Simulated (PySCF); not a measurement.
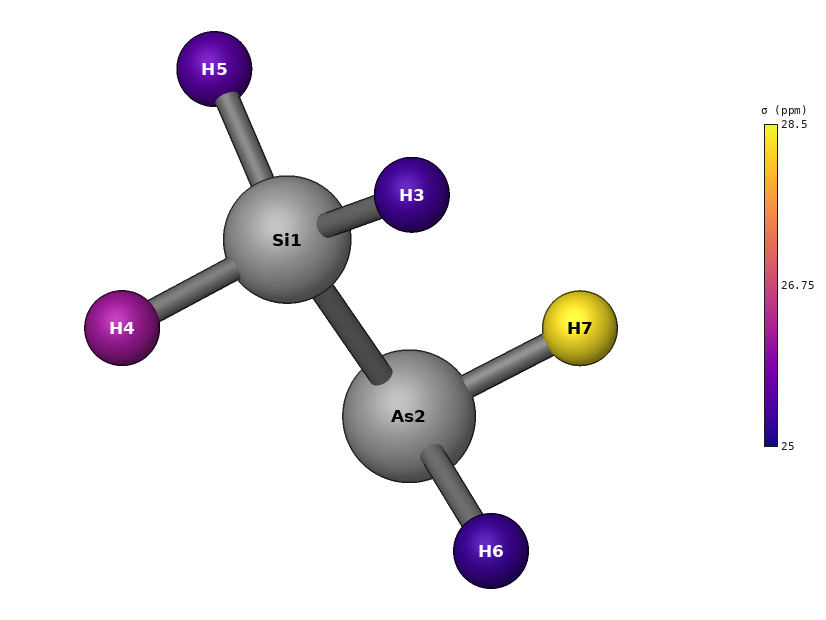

Atoms are coloured by their isotropic NMR shieldings (H only, the others grey). Geometry: a frame of a GFN2-xTB molecular-dynamics simulation, not a minimum. Properties computed with GIAO PBE0/pcSseg-1 NMR shielding, non-relativistic, gas phase (PySCF 2.14.0).

Give the isotropic NMR shieldings of the H atoms atom by atom.

```tsv
atom	σ (ppm)
H3	25.38
H4	26.23
H5	25.56
H6	25.32
H7	28.28
```

The PBE0/pcSseg-1 NMR shielding run behind this (7 atoms in its input) needed 9.3 s of wall time on one thread (processor not recorded).
